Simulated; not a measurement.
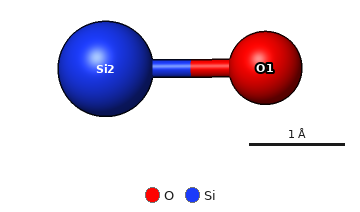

Fig. 1: The input geometry (ball-and-stick view, seen on its broad side; atoms are numbered from 1 in the order of the input). Bond lengths as drawn: O–Si 1.68 Å.

**Run report: SiO, single-point calculation**

System: SiO.
Method: B3LYP/def2-SVP, RKS, dispersion D3(BJ)-ATM.

The program's output:
```
Functional definition: B3LYP
  name "B3LYP"
  parameter a0 = 0.2
  parameter ax = 0.72
  parameter ac = 0.81
  exchange = (1 - a0 - ax)*slater_x + ax*b88_x + a0*exact_x
  correlation = (1 - ac)*vwn_rpa_c + ac*lyp_c
294 factors; integrals over basis functions are off by at most 7.0e-4 eV
mean field evaluation 1: about -9910.3116 eV, gradient 6.6e1 eV
mean field evaluation 2: about -9769.0313 eV, gradient 1.9e2 eV
mean field evaluation 4: about -9920.2269 eV, gradient 3.8e0 eV
mean field evaluation 8: about -9920.2825 eV, gradient 5.0e-1 eV
mean field -9920.28310407 eV, -364.5636798653 hartree, gradient 5.5e-6 eV, S^2 0.000000; 0 other end points of the search recorded, 0 dependent functions left out
reference -9920.28324859 eV, -364.5636851763 hartree; 11, 11 occupied and 21, 21 virtual orbitals, 294 factors
Total energy: -9920.31797523 eV, -364.5649613567 hartree
```

This output came from the following input.

Input file:
```yaml
crystal:
  periodic: [false, false, false]
  atoms:
    - symbol: O
      position_ang: [-0.563900, -0.255200, -1.056500]
    - symbol: Si
      position_ang: [0.719220, -1.287720, -0.711540]
basis:
  gaussian: {orbitals: def2-SVP}
hamiltonian: {xc: {name: B3LYP}, dispersion: d3bjatm}
```

Launched with:
```bash
dft run job.yaml --threads 1 --pin off --max-ram 2610MiB --events-out events.jsonl --progress --plain --runs-dir runs
```

Summary:

| quantity | value |
| --- | --- |
| outcome | converged |
| total energy | −364.564961 hartree |
| SCF energy | −364.563685 hartree |
| dispersion energy | −0.001276 hartree |
| basis functions | 32 |
| SCF solution under orbital rotations | stable |
| hardware | 1 thread of Intel Xeon @ 2.50GHz (Skylake/Cascade Lake), 189 GiB of memory available, shared host |
| wall time | 1.1 s |
| peak memory | 0.081 GiB |
